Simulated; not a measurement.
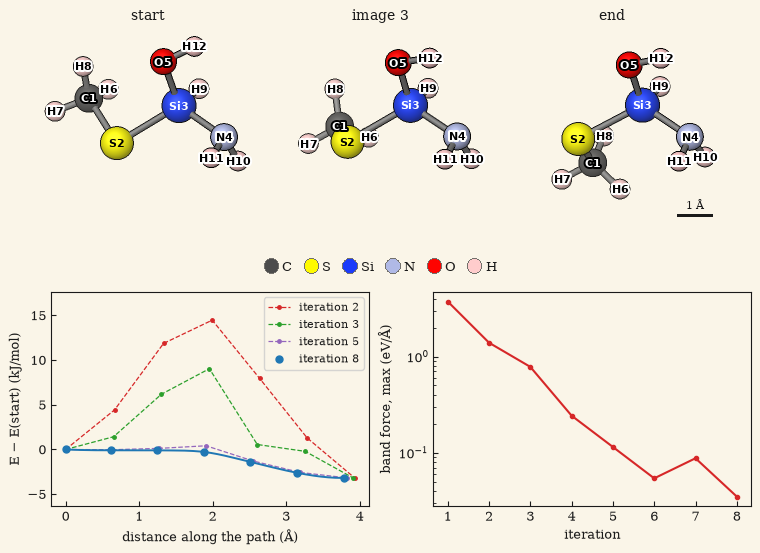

A nudged-elastic-band calculation for CH7NOSSi. Images are numbered from 0 (start) to 6 (end). The plot follows the band through its iterations. Style: ball-and-stick. Shown at a tilt.

Level of theory: RKS r2SCAN/STO-3G. Set-up: 5 movable images; climbing image; force threshold 0.05 eV/Å; iteration limit 60; starting path through a guess of the saddle point.

Q: How did the profile develop, and is the result final?

A: The run is converged, with reservations. The band converged in 8 iterations. The largest component of the band force went from 3.7 to 0.035 eV/Å. The first iteration put the highest image at 65.87 kJ/mol. No barrier shows: the energy is highest at the start, and the end lies 3.18 kJ/mol below the start.

Limits of the set-up: STO-3G is a minimal basis, so the numbers are rough.

Time and hardware: the r2SCAN/STO-3G path search behind this (12 atoms in its input) needed 2 min of wall time on one thread of Intel Xeon Platinum 8488C (Sapphire Rapids), with a peak memory of 0.14 GiB. The host was shared, so the time is rough. The program was a development build.
